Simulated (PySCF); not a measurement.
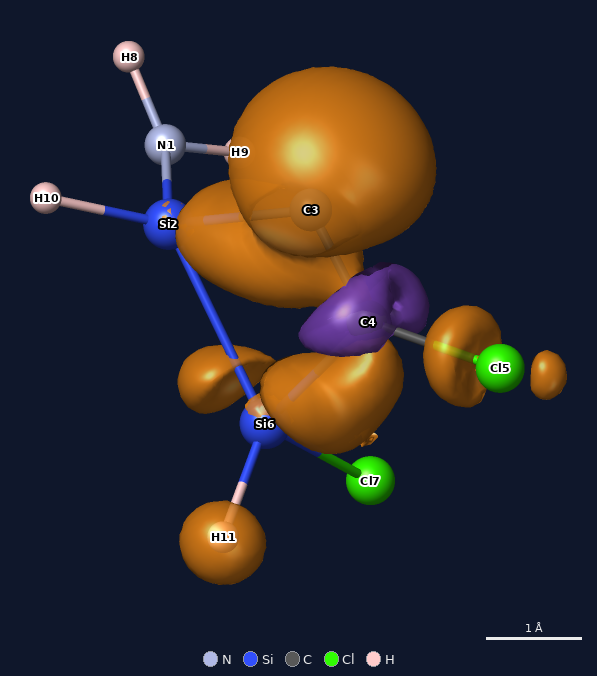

Figure 1: C$_{2}$H$_{4}$Cl$_{2}$NSi$_{2}$ (doublet). Isosurfaces of the spin density at +0.02 (orange) and −0.02 e/Å³ (purple), seen at an oblique angle.

Geometry: GFN2-xTB.

Level of theory: UKS B3LYP, pcH-1 on C Cl H N Si, non-relativistic, mean-field spin-orbit, GIAO (PySCF 2.14.0, density-fitted response routines).

```yaml
atoms:
  - { symbol: N, position_ang: [1.8816, -0.9253, -0.7487] }
  - { symbol: Si, position_ang: [1.0198, 0.3888, -0.0452] }
  - { symbol: C, position_ang: [0.0745, 0.1736, 1.5942] }
  - { symbol: C, position_ang: [-1.2132, 0.2625, 1.3148] }
  - { symbol: Cl, position_ang: [-2.5618, 0.1619, 2.3729] }
  - { symbol: Si, position_ang: [-1.2377, 0.5431, -0.6141] }
  - { symbol: Cl, position_ang: [-2.1920, -0.9851, -1.5309] }
  - { symbol: H, position_ang: [2.8487, -1.0735, -0.5090] }
  - { symbol: H, position_ang: [1.4178, -1.8111, -0.8745] }
  - { symbol: H, position_ang: [1.9554, 1.5065, -0.0857] }
  - { symbol: H, position_ang: [-1.9878, 1.7612, -0.8998] }
```

Describe the spin distribution.

Answer. The unpaired spin (1 electron) lies mostly on C3 (about 0.7) and Si6 (about 0.1), in electrons by Hirshfeld's partition.

Timing: the PySCF run behind this (11 atoms in its input) took 2.2 min of wall time on one thread of Arm Neoverse N1, with a peak memory of 0.97 GiB. The host was shared with other jobs.
